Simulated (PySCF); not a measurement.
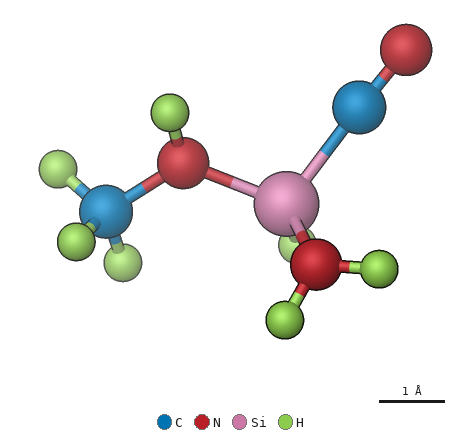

C₂H₇N₃Si, before the relaxation. Style: ball-and-stick. Shown at a tilt.

The start comes from GFN2-xTB.

All numbers below come from PBE0-D3(BJ)/def2-SVP geometry optimisation, gas phase (PySCF 2.14.0, density-fitted response routines).

```xyz
13

C    -1.8945   -0.7805    0.1438
N    -0.7956   -0.0299    0.6986
Si    0.5287    0.5773   -0.2004
N     1.7686   -0.5648   -0.5722
C     1.4103    1.7545    0.9504
N     1.9759    2.4888    1.6221
H    -1.7216   -1.8620    0.1786
H    -2.0354   -0.4915   -0.8954
H    -2.8141   -0.5634    0.6921
H    -0.6625   -0.2281    1.6786
H    -0.0477    1.3152   -1.3288
H     1.5674   -1.3658   -1.1486
H     2.7117   -0.2488   -0.7327
```

Where does the relaxation end?

H10 moves most after the best rigid fit: 1.25 Å. Largest moves by element: H 1.25 Å, N 0.75 Å, C 0.36 Å, Si 0.26 Å. Among the contacts that change: Si3–H11 1.466 → 1.491 Å, C5–N6 1.145 → 1.160 Å, Si3–N4 1.726 → 1.711 Å, Si3–C5 1.867 → 1.881 Å. Bond angles that change, for instance: N2–Si3–C5 105.4° → 114.7°, N2–Si3–N4 115.7° → 109.7°, C5–Si3–H11 110.0° → 104.7°. After 15 geometry steps the energy has fallen by 17.6 kJ/mol. Cost: 90 s on 1 thread of Arm Neoverse V1, with other jobs on the host.

The structure at the end:

```xyz
13

C    -2.0223   -0.5221    0.3012
N    -0.5904   -0.6789    0.3937
Si    0.5870    0.3440   -0.3060
N     2.0582   -0.5099   -0.4908
C     1.1066    1.7964    0.7708
N     1.3916    2.6919    1.4513
H    -2.5277   -1.4934    0.1674
H    -2.2730    0.0946   -0.5755
H    -2.4683   -0.0281    1.1837
H    -0.2799   -1.2920    1.1405
H    -0.0656    0.9681   -1.4929
H     2.1257   -1.3257   -1.0873
H     2.9494   -0.0438   -0.3702
```

After the run, drawn alike:

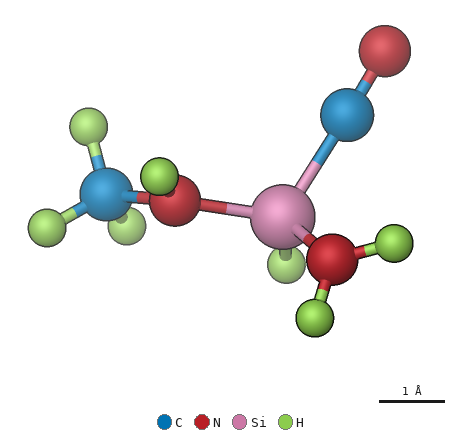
